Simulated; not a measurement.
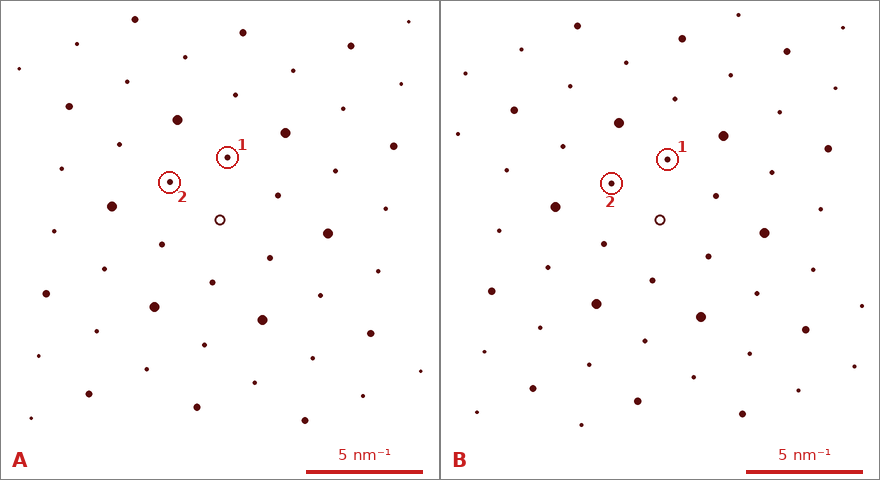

Kinematic electron diffraction patterns (200 kV, B = 0.5 Å², same scale) along [001] of the run's own cell, for the start and the end of one relaxation of Cd2As3 with the program, DFT PBE, scalar-relativistic, plane waves, PAW. k mesh 12×12×6. The start is a generated model structure, and the relaxation ends in the nearest stationary point of its symmetry, not necessarily the ground state. Spot 1 is -1 1 0 and spot 2 is -1 0 0 in both.

Start structure:

```
CELL_PARAMETERS angstrom
4.36499 0.00000 0.00000
-2.18250 3.78019 0.00000
0.00000 0.00000 6.96395
ATOMIC_POSITIONS crystal
Cd 0.33333 0.66667 0.37296
Cd 0.66667 0.33333 0.62704
As 0.00000 0.00000 0.00000
As 0.33333 0.66667 0.80718
As 0.66667 0.33333 0.19282
```

Which pattern belongs to the start structure, and which to the relaxed one?

Answer. B is the start: its cell gives d(1) = 3.780 Å, d(2) = 3.780 Å and an angle of 60.0°. A is the relaxed structure, with d(1) = 3.661 Å (-3.2 %), d(2) = 3.661 Å (-3.2 %) and 60.0°.

Summarise the relaxation behind the change.

Answer. The volume changed by +0.2 % to 23.02 Å³ an atom; with the mean shift removed, the atoms moved by up to 0.05 Å relative to the cell; the space group stayed P-3m1 (No. 164); the free energy fell by 7.2 meV an atom. Relaxed cell: a = 4.227 Å, b = 4.227 Å, c = 7.436 Å, α = 90.00°, β = 90.00°, γ = 120.00°.

Timing: the PBE cell relaxation behind this (5 atoms in its input) took 3.2 min of wall time on one thread of Arm Neoverse V2, with a peak memory of 0.66 GiB. Launch command: `dft run input.yaml --threads 1 --pin off --max-ram 2560MiB --backend cpu --events-out ev --progress --plain --runs-dir out`. The host was shared, and the program was a development build.
